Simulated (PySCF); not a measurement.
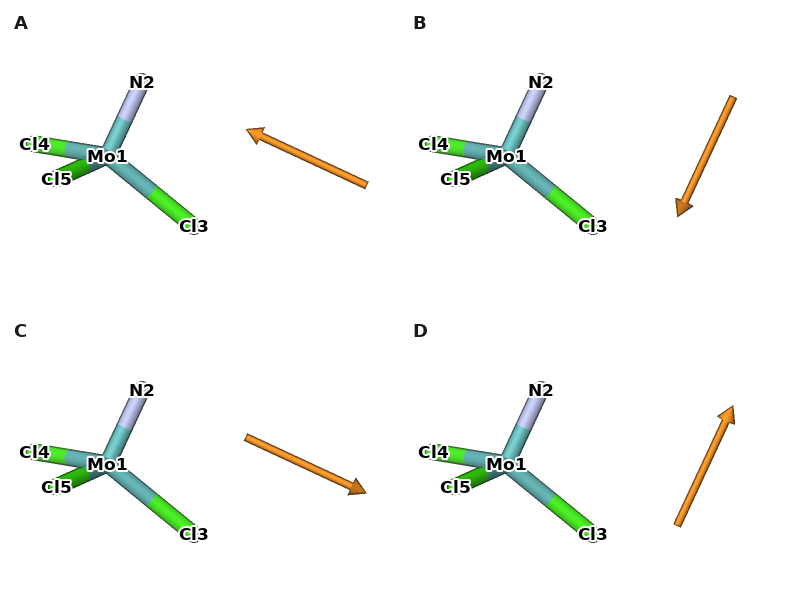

The same molecule four times, each with an arrow. The species is neutral and a spin singlet. The geometry was computed by an optimisation with PBE/def2-SVP with core potentials. Properties computed with RKS-based PBE, Mo def2-SVP with ECP28, N def2-SVP, Cl def2-SVP; scalar-relativistic core potentials; density fitting (PySCF 2.14.0).

### Which arrow points along the dipole moment, from the negative to the positive end?

B. The dipole moment is 1.40 D; it points from the side of N2 to the side of Cl3, Cl4, Cl5 (the outermost atoms at the two ends).

The search tried a few shapes and spins; others may lie lower.

Time and hardware: the PySCF run behind this (5 atoms in its input) needed 30 s (wall time) on 4 threads (processor not recorded).
